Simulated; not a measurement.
# Gd2SeO2 (P-3m1): the equilibrium volume

Aim: the volume at which the pressure of Gd2SeO2 (P-3m1) vanishes. The start comes from a prototype table, not from a measured structure.

Method: DFT PBE+U (U_eff = 6 eV on Gd 4f), scalar-relativistic, plane waves, PAW.

1 further run of the same task is left out (set aside as unsound or not needed). Runs told in other sessions of the task aren't counted.

### 1 The structure to begin with

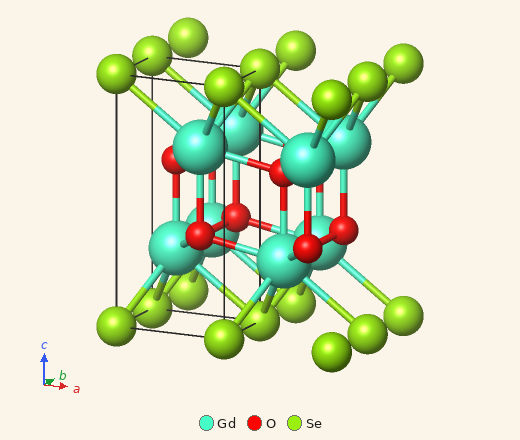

Start, viewed slightly off an axis; gadolinium teal, oxygen red, selenium green. 2×2×1 cells are drawn. Atoms on the faces are drawn again on the opposite ones.

Structure file:

```cif
data_structure
_symmetry_space_group_name_H-M 'P-3m1'
_symmetry_Int_Tables_number 164
_cell_length_a 3.9358
_cell_length_b 3.9358
_cell_length_c 6.7035
_cell_angle_alpha 90.000
_cell_angle_beta 90.000
_cell_angle_gamma 120.000
_cell_volume 89.93
loop_
_atom_site_label
_atom_site_type_symbol
_atom_site_symmetry_multiplicity
_atom_site_Wyckoff_symbol
_atom_site_fract_x
_atom_site_fract_y
_atom_site_fract_z
_atom_site_occupancy
Gd1 Gd 2 d 0.33333 0.66667 0.28000 1
O1 O 2 d 0.33333 0.66667 0.63000 1
Se1 Se 1 a 0.00000 0.00000 0.00000 1
```

The moments start at Gd 7.00 μB.

### 2 The first run (PBE+U, 6×6×4 mesh)

input.yaml reads:

```yaml
crystal:
  lattice:
    - [3.9357573, 0.0, 0.0]
    - [-1.96787865, 3.40846581, 0.0]
    - [0.0, 0.0, 6.70354673]
  atoms:
    - { symbol: Gd, position: [0.3333333333, 0.6666666667, 0.28], spin: 7.0 }
    - { symbol: Gd, position: [0.6666666667, 0.3333333333, 0.72], spin: 7.0 }
    - { symbol: O, position: [0.3333333333, 0.6666666667, 0.63] }
    - { symbol: O, position: [0.6666666667, 0.3333333333, 0.37] }
    - { symbol: Se, position: [0.0, 0.0, 0.0] }
basis:
  ecutwfc: 420
kpoints:
  mp_grid: { grid: [6, 6, 4] }
hamiltonian:
  xc: pbe
  hubbard: { sites: [{ species: Gd, l: f, u_eff: 6.0 }] }
scf:
  occupations: { method: gaussian, width: 0.1 }
  lower_state_search: "off"
output:
  forces: true
  stress: true
  eigenvalues: true
  populations: true
  hubbard: { sites: [{ species: Gd, l: f }] }
magnetization:
  spin_polarized: true
```

On the command line:

```bash
$ dft run input.yaml --threads 8 --pin off --max-ram 14336MiB --backend cpu --events-out ev --progress --plain --runs-dir out
```

Standard output:

```text
Warning: RAYON_NUM_THREADS=8 ignored (pool sized by the plan → 8); use --threads N
Gd: projections on atomic orbitals take those of the free atom [Kr 4d10] 4f7 5s2 5p6 5d1 6s2, of charge +0.00 (hamiltonian.pseudopotentials.projection_atoms); the dataset's partial waves leave at most 2.5e-4 of an orbital's norm unspanned inside its sphere
O: projections on atomic orbitals take those of the free atom [He] 2s2 2p4, of charge +0.00 (hamiltonian.pseudopotentials.projection_atoms); the dataset's partial waves leave at most 1.9e-8 of an orbital's norm unspanned inside its sphere
Se: projections on atomic orbitals take those of the free atom [Ar] 3d10 4s2 4p4, of charge +0.00 (hamiltonian.pseudopotentials.projection_atoms); the dataset's partial waves leave at most 2.3e-6 of an orbital's norm unspanned inside its sphere
Engine: dft, x86_64-unknown-linux-gnu
Pseudopotentials: kind: paw
Pseudopotential: Gd, paw, valence charge 18, recommended cutoff 420 eV (normal), Gd.paw
Pseudopotential: O, paw, valence charge 6, recommended cutoff 420 eV (normal), O.paw
Pseudopotential: Se, paw, valence charge 16, recommended cutoff 420 eV (normal), Se.paw
Functional definition: PBE
  parameter kappa = 0.804
  parameter beta = 0.06672455060314922
  exchange = pbe_x(kappa = kappa, mu = beta*pi^2/3)
  correlation = pbe_c(beta = beta)
Crystal: 5 atoms, lattice volume = 89.927 Å³
Basis set: ecut = 420 eV, 1775 PW (Γ), exchange–correlation on 54×54×90 points (8 copies of the dense FFT grid, shifted against one another)
Bands: 47, of which v1, the nominal top of the filled ones, is band 32 counted from 1 (31 counted from 0)
Symmetry: 12 space group operations
Space group: P-3m1 (ITA 164), of the structure as read, at distance tolerance 4.5e-5 Å
Magnetic group: BNS 164.85 (UNI 1315), of the structure as read, at distance tolerance 4.5e-5 Å
k-points: 24 of 144
Non-local potential: Gd, projectors of the file, l = 0: 3, l = 1: 2, l = 2: 2, l = 3: 3
Non-local potential: O, projectors of the file, l = 0: 2, l = 1: 2, l = 2: 1
Non-local potential: Se, projectors of the file, l = 0: 2, l = 1: 2, l = 2: 3, l = 3: 1
PAW form: soft (Blöchl's): semilocal exchange-correlation on the pseudo side does not see the compensation charge
PAW one-centre angular grid: Gd, 590 points (default); XC on 64 Gauss nodes
PAW one-centre angular grid: O, 110 points (default); XC on 64 Gauss nodes
PAW one-centre angular grid: Se, 590 points (default); XC on 64 Gauss nodes
Initial density: superposition of atomic densities (chi_scale 0.1, normalization cell, long waves kept (reshape's long-wave potential 0.19 eV rms))
Starting moments: Σ|m| = 14 μB on 2 of 5 sites
Initial wavefunctions: pseudopotential atomic-orbital guess
Functional: x = pbe(κ = 0.804, μ = 0.2195149727645171), c = pbe(β = 0.06672455060314922)
SCF iter   1: F=—  HF=-25271.831661 eV  |F-HF|=—  |Δ(HF+E_count)|=         —  Δρ=2.39e-1 (↑2.24e-1 ↓2.39e-1)  dr2=3.76e0  dr2_m=4.32e1  M=14.000 μB ∫|m|=14.715 μB  β_m=1.00  ethr=3.10e-3  ⟨swp⟩=5.4  Hψ=8090  notcnv=0
preconditioner: auto → Resta (q_TF=auto, 2.578 Å⁻¹)  ε∞=5.4  [insulator: Δε(μ)=1.966 eV  Ē_g=13.244 eV  σ=0.100 eV  W_gap=1.00  n_scr=22 (ndim 8)  ℏωp=27.7 eV  f_vac=0.000  D(μ)=0.00/eV (n_scr^D=0)  ε∞_Penn≈5.4]
spin=Collinear: Resta preconditioning applied to the charge; magnetization (m = ρ↑ − ρ↓) channel mixes plain (no charge-response kernel on spin).
SCF iter   2: F=—  HF=-25264.088773 eV  |F-HF|=—  |Δ(HF+E_count)|=    7.74e0  Δρ=3.09e-2 (↑2.24e-2 ↓3.09e-2)  dr2=1.05e0  dr2_m=2.85e-1  M=14.000 μB ∫|m|=14.367 μB  β_m=1.00  ethr=3.10e-3  ⟨swp⟩=3.0  Hψ=5066  notcnv=0  defer=233
SCF iter   3: F=—  HF=-25270.649057 eV  |F-HF|=—  |Δ(HF+E_count)|=    6.56e0  Δρ=1.22e-2 (↑1.22e-2 ↓9.36e-3)  dr2=4.08e-1  dr2_m=6.03e-3  M=14.000 μB ∫|m|=14.255 μB  β_m=1.00  ethr=1.64e-3  ⟨swp⟩=3.2  Hψ=3819  notcnv=0  defer=233
SCF iter   4: F=—  HF=-25274.698521 eV  |F-HF|=—  |Δ(HF+E_count)|=    4.05e0  Δρ=3.91e-3 (↑3.91e-3 ↓2.95e-3)  dr2=5.11e-2  dr2_m=2.24e-3  M=14.000 μB ∫|m|=14.239 μB  β_m=0.30  ethr=6.38e-4  ⟨swp⟩=3.4  Hψ=4916  notcnv=0  defer=204
SCF iter   5: F=—  HF=-25276.501501 eV  |F-HF|=—  |Δ(HF+E_count)|=    1.80e0  Δρ=3.48e-3 (↑3.48e-3 ↓2.97e-3)  dr2=2.19e-2  dr2_m=3.20e-3  M=14.000 μB ∫|m|=14.235 μB  β_m=0.30  ethr=7.99e-5  ⟨swp⟩=2.5  Hψ=3768  notcnv=0  defer=190
SCF iter   6: F=—  HF=-25277.345692 eV  |F-HF|=—  |Δ(HF+E_count)|=   8.44e-1  Δρ=2.36e-3 (↑2.09e-3 ↓2.36e-3)  dr2=2.28e-3  dr2_m=3.46e-3  M=14.000 μB ∫|m|=14.234 μB  β_m=0.30  ethr=3.43e-5  ⟨swp⟩=2.5  Hψ=4078  notcnv=0  defer=188
SCF iter   7: F=—  HF=-25277.757793 eV  |F-HF|=—  |Δ(HF+E_count)|=   4.12e-1  Δρ=2.28e-3 (↑1.66e-3 ↓2.28e-3)  dr2=1.39e-3  dr2_m=2.80e-3  M=14.000 μB ∫|m|=14.233 μB  β_m=0.30  ethr=3.57e-6  ⟨swp⟩=2.0  Hψ=3771  notcnv=0  defer=188
SCF iter   8: F=—  HF=-25277.962652 eV  |F-HF|=—  |Δ(HF+E_count)|=   2.05e-1  Δρ=1.71e-3 (↑1.71e-3 ↓1.71e-3)  dr2=1.01e-4  dr2_m=2.39e-3  M=14.000 μB ∫|m|=14.232 μB  β_m=0.30  ethr=2.17e-6  ⟨swp⟩=2.1  Hψ=4206  notcnv=0  defer=188
SCF iter   9: F=—  HF=-25278.064271 eV  |F-HF|=—  |Δ(HF+E_count)|=   1.02e-1  Δρ=1.49e-3 (↑1.37e-3 ↓1.49e-3)  dr2=4.49e-5  dr2_m=1.67e-3  M=14.000 μB ∫|m|=14.232 μB  β_m=0.30  ethr=1.58e-7  ⟨swp⟩=3.0  Hψ=4778  notcnv=0  defer=188
SCF iter  10: F=—  HF=-25278.115370 eV  |F-HF|=—  |Δ(HF+E_count)|=   5.11e-2  Δρ=1.25e-3 (↑1.25e-3 ↓1.17e-3)  dr2=1.16e-5  dr2_m=1.21e-3  M=14.000 μB ∫|m|=14.232 μB  β_m=0.30  ethr=7.02e-8  ⟨swp⟩=2.6  Hψ=4290  notcnv=0  defer=189
SCF iter  11: F=—  HF=-25278.140902 eV  |F-HF|=—  |Δ(HF+E_count)|=   2.55e-2  Δρ=1.04e-3 (↑1.04e-3 ↓9.33e-4)  dr2=1.31e-5  dr2_m=8.04e-4  M=14.000 μB ∫|m|=14.233 μB  β_m=0.30  ethr=1.81e-8  ⟨swp⟩=3.4  Hψ=4419  notcnv=0  defer=189
SCF iter  12: F=—  HF=-25278.153723 eV  |F-HF|=—  |Δ(HF+E_count)|=   1.28e-2  Δρ=8.26e-4 (↑8.26e-4 ↓7.54e-4)  dr2=6.31e-6  dr2_m=5.14e-4  M=14.000 μB ∫|m|=14.233 μB  β_m=0.30  ethr=1.81e-8  ⟨swp⟩=2.7  Hψ=3843  notcnv=0  defer=189
SCF iter  13: F=—  HF=-25278.160188 eV  |F-HF|=—  |Δ(HF+E_count)|=   6.47e-3  Δρ=6.21e-4 (↑6.21e-4 ↓6.11e-4)  dr2=4.42e-7  dr2_m=3.13e-4  M=14.000 μB ∫|m|=14.233 μB  β_m=0.30  ethr=9.85e-9  ⟨swp⟩=2.4  Hψ=3816  notcnv=0  defer=189
SCF iter  14: F=—  HF=-25278.163436 eV  |F-HF|=—  |Δ(HF+E_count)|=   3.25e-3  Δρ=4.85e-4 (↑4.69e-4 ↓4.85e-4)  dr2=3.52e-7  dr2_m=1.87e-4  M=14.000 μB ∫|m|=14.234 μB  β_m=0.30  ethr=6.91e-10  ⟨swp⟩=3.0  Hψ=4879  notcnv=0  defer=189
SCF iter  15: F=—  HF=-25278.165059 eV  |F-HF|=—  |Δ(HF+E_count)|=   1.62e-3  Δρ=3.75e-4 (↑3.61e-4 ↓3.75e-4)  dr2=1.36e-7  dr2_m=1.12e-4  M=14.000 μB ∫|m|=14.234 μB  β_m=0.30  ethr=5.50e-10  ⟨swp⟩=3.1  Hψ=4752  notcnv=0  defer=189
Mixer restart at iter 15: flushing history
spin-set hold released at iteration 15 (site moments contracting): the magnetisation degrees of freedom join the quasi-Newton model from the next iteration; the mixer history was flushed
SCF iter  16: F=—  HF=-25278.165874 eV  |F-HF|=—  |Δ(HF+E_count)|=   8.15e-4  Δρ=2.90e-4 (↑2.84e-4 ↓2.90e-4)  dr2=4.44e-8  dr2_m=6.77e-5  M=14.000 μB ∫|m|=14.234 μB  β_m=0.65  ethr=1.56e-10  ⟨swp⟩=13.2  Hψ=12476  notcnv=0
SCF iter  17: F=—  HF=-25278.166706 eV  |F-HF|=—  |Δ(HF+E_count)|=   8.31e-4  Δρ=5.28e-5 (↑5.28e-5 ↓3.44e-5)  dr2=3.15e-7  dr2_m=1.54e-6  M=14.000 μB ∫|m|=14.235 μB  β_m=0.82  ethr=6.94e-11  ⟨swp⟩=8.6  Hψ=12248  notcnv=0
SCF iter  18: F=—  HF=-25278.166706 eV  |F-HF|=—  |Δ(HF+E_count)|=   6.75e-7  Δρ=1.01e-5 (↑8.55e-6 ↓1.01e-5)  dr2=5.26e-9  dr2_m=6.92e-8  M=14.000 μB ∫|m|=14.235 μB  β_m=0.91  ethr=6.94e-11  ⟨swp⟩=2.8  Hψ=9913  notcnv=0
SCF iter  19: F=—  HF=-25278.166706 eV  |F-HF|=—  |Δ(HF+E_count)|=   7.27e-8  Δρ=5.24e-6 (↑5.24e-6 ↓1.47e-6)  dr2=3.04e-8  dr2_m=3.77e-9  M=14.000 μB ∫|m|=14.235 μB  β_m=0.70  ethr=8.22e-12  ⟨swp⟩=5.6  Hψ=8246  notcnv=0
SCF iter  20: F=-25278.166706 eV  HF=-25278.166706 eV  |F-HF|=6.00e-10  |Δ(HF+E_count)|=   4.53e-8  Δρ=1.20e-6 (↑1.20e-6 ↓8.61e-7)  dr2=5.93e-10  dr2_m=7.58e-10  M=14.000 μB ∫|m|=14.235 μB  ethr=8.22e-12  ⟨swp⟩=4.8  Hψ=7269  notcnv=0
SCF 1 converged in 20 iterations: F = -25278.166706 eV  dr2 = 5.93e-10
SCF converged after 20 iterations
Magnetization: 14.0000 μB (39.0000 up, 25.0000 down)
Absolute magnetization: 14.2330 μB (∫|ρ↑−ρ↓|, with the PAW one-centre terms)
Spin contamination: 0.0166 ħ² per cell (⟨S²⟩ above its minimum at these occupations)
Per-site moments (μB) at R_I (Å): [(6.8737449185910835, 0.9678245591437501), (6.873744918591084, 0.96782455914375), (-0.0373808241637931, 0.9678245591437501), (-0.03738082416379386, 0.96782455914375), (-0.03348612785453119, 1.2157557168218973)]
Free energy (F): -25278.166706 eV
Harris-Foulkes:  -25278.166706 eV  (|F-HF|=6.00e-10)
Internal energy: -25278.166706 eV  (E = F + TS)
E sigma→0 (E₀):  -25278.166706 eV
Fermi energy:    12.836926 eV
--- Per-component energies (eV) ---
  E_band       = -348.392913
  E_kinetic    = 1281.345151
  E_local      = -6705.252660  (includes V_loc(G=0)·N_el)
  E_nonlocal   = 70.235801
  E_hartree    = 2950.370572
  E_xc         = -724.744656
  E_vxc        = -800.664459  (∫ρ·V_xc dr)
  E_hubbard    = 0.287425  (on-site DFT+U / exact-exchange correction)
  E_vhub       = -41.661307  (the Hubbard potential's part of the band-sum identity)
  E_paw        = -15121.514131  (= ΣΔE_a)
  E_vpaw       = -53.142324  (= ΣTr[D̂ρ^β])
  E_aug_tail   = 0.004291  (compensation charges beyond the density's cutoff)
  E_ewald      = -7028.898498
  E_smearing   = -0.000000  (= −TS)
  E_closure    = 0.000000  (closes the sum)
  Σ components = -25278.166706   (vs F -25278.166706, Δ=0.00e0)
--- Forces (eV/Å), atoms counted from 1 ---
  atom   1  Gd     0.00000000    -0.00000000     1.10678742
  atom   2  Gd    -0.00000000     0.00000000    -1.10678742
  atom   3  O     -0.00000000    -0.00000000    -0.01823217
  atom   4  O     -0.00000000     0.00000000     0.01823217
  atom   5  Se     0.00000000     0.00000000     0.00000000
  max |Σ_I F_I| component: 3.70e-17 eV/Å
--- Stress (GPa, compression-positive) ---
        0.293227       0.000000       0.000000
        0.000000       0.293227       0.000000
        0.000000       0.000000       3.684564
  P = ⅓ Tr σ = 1.4237 GPa (14.237 kbar)
--- Band table (eV; the first three rows and the last of 48) ---
  k-point 0 ↑: bands = ["-34.3488", "-34.3488", "-34.3459", "-34.3347", "-34.3347", "-32.2248", "-32.1957", "-10.1307", "-9.5389", "-9.5389", "-9.4840", "-9.4763", "-9.4763", "-4.9776", "-4.9684", "-0.0923", "5.0667", "5.0936", "5.0936", "5.1136", "5.1136", "5.1621", "5.1699", "5.1699", "5.1746", "5.1746", "5.1813", "5.1845", "5.2043", "5.2073", "8.2999", "8.2999", "8.4089", "8.5136", "8.6489", "8.6489", "11.2328", "11.4578", "11.4578", "14.4225", "15.1574", "15.1574", "15.8024", "16.8659", "16.8659", "17.1200", "17.9300"]
  k-point 1 ↑: bands = ["-34.3488", "-34.3488", "-34.3459", "-34.3347", "-34.3347", "-32.2236", "-32.1969", "-10.0953", "-9.5377", "-9.5377", "-9.5330", "-9.4774", "-9.4774", "-4.9805", "-4.9262", "-0.1464", "5.0778", "5.0901", "5.0901", "5.1038", "5.1038", "5.1359", "5.1583", "5.1764", "5.1764", "5.1851", "5.1851", "5.2045", "5.2071", "5.2458", "8.0525", "8.1642", "8.1642", "8.7744", "8.7744", "9.1229", "10.8020", "11.5154", "11.5154", "14.6086", "15.3458", "15.3458", "16.1562", "16.4993", "16.4993", "17.2412", "17.8342"]
  k-point 2 ↑: bands = ["-34.3488", "-34.3488", "-34.3459", "-34.3347", "-34.3347", "-32.2224", "-32.1982", "-10.0530", "-9.5887", "-9.5365", "-9.5365", "-9.4787", "-9.4787", "-4.9799", "-4.8872", "-0.2005", "5.0899", "5.0899", "5.0920", "5.0929", "5.0929", "5.1167", "5.1532", "5.1838", "5.1838", "5.1924", "5.1924", "5.2046", "5.2070", "5.2785", "7.9189", "8.0717", "8.0717", "8.8550", "8.8550", "9.9003", "10.0118", "11.5796", "11.5796", "14.8108", "15.6199", "15.6199", "16.1088", "16.1088", "16.3588", "17.6646", "17.6930"]
  k-point 23 ↓: bands = ["-34.3547", "-34.3547", "-34.3514", "-34.3405", "-34.3405", "-29.1128", "-29.1128", "-8.4458", "-8.4458", "-7.6128", "-7.5379", "-7.3328", "-7.3328", "-3.8770", "-3.8770", "0.2815", "7.9152", "7.9152", "8.5647", "9.2957", "9.2957", "9.5579", "10.2032", "10.3822", "10.3822", "15.1679", "15.6887", "16.2103", "16.2103", "16.3353", "16.3967", "16.3967", "16.4308", "16.4308", "16.4590", "16.5234", "16.5234", "16.5733", "16.5733", "16.6111", "16.7212", "17.4341", "17.4341", "18.4811", "18.6550", "18.6550", "19.1582"]
Occupation matrices written to <dir>
--- Löwdin populations: 5 sites ---
  site symbol       q [e]    m [muB]
     0     Gd     17.1242     7.0499
     1     Gd     17.1242     7.0499
     2      O      6.6362    -0.0347
     3      O      6.6362    -0.0347
     4     Se     16.3783    -0.0369
  spilling = 0.001576 (of n_electrons = 64.000000)
--- Occupation matrices: 2 shells (run DFT+U table (all-electron-ortho-atomic); ε = 1.18e-4) ---
  Gd0 f_4F: site group C3v (3m)
  Gd0 f_4F up     Tr n = 6.9956  λ = 0.998 0.999 0.999 0.999 1.000 1.000 1.000  [y(3x2-y2) 0.65 A1(1.00) | 3× z(x2-y2) 0.24 E(0.67) | 2× xz2 0.37 E(1.00) | x(x2-3y2) 1.00 A2(1.00)]
  Gd0 f_4F dn     Tr n = 0.0438  λ = 0.005 0.005 0.005 0.005 0.006 0.006 0.012  [2× x(x2-3y2) 0.50 A1(0.50) | 2× z(x2-y2) 0.28 E(1.00) | 2× xz2 0.28 E(1.00) | z3 0.52 A1(1.00)]
  Gd1 f_4F: site group C3v (3m)
  Gd1 f_4F up     Tr n = 6.9956  λ = 0.998 0.999 0.999 0.999 1.000 1.000 1.000  [y(3x2-y2) 0.65 A1(1.00) | 3× z(x2-y2) 0.24 E(0.67) | 2× xz2 0.37 E(1.00) | x(x2-3y2) 1.00 A2(1.00)]
  Gd1 f_4F dn     Tr n = 0.0438  λ = 0.005 0.005 0.005 0.005 0.006 0.006 0.012  [2× x(x2-3y2) 0.50 A1(0.50) | 2× z(x2-y2) 0.28 E(1.00) | 2× xz2 0.28 E(1.00) | z3 0.52 A1(1.00)]
  Tr n, λ and their labels are of the run-group-symmetrised matrices; stabiliser: 12 of 24 elements of G0×{1,Θ} (closed), max defect 1.4e-15 at τ = 2.5e-5
```

Wall time 2 s (8 threads of AMD EPYC 9R45 (Zen 5), shared host); peak memory 0.78 GiB.

Read off: volume 17.985 Å³/atom, pressure 1.42 GPa, gap on the mesh 2.51 eV, spin moments in the atoms' spheres Gd 6.87 μB.

[end of part 1 of 3]
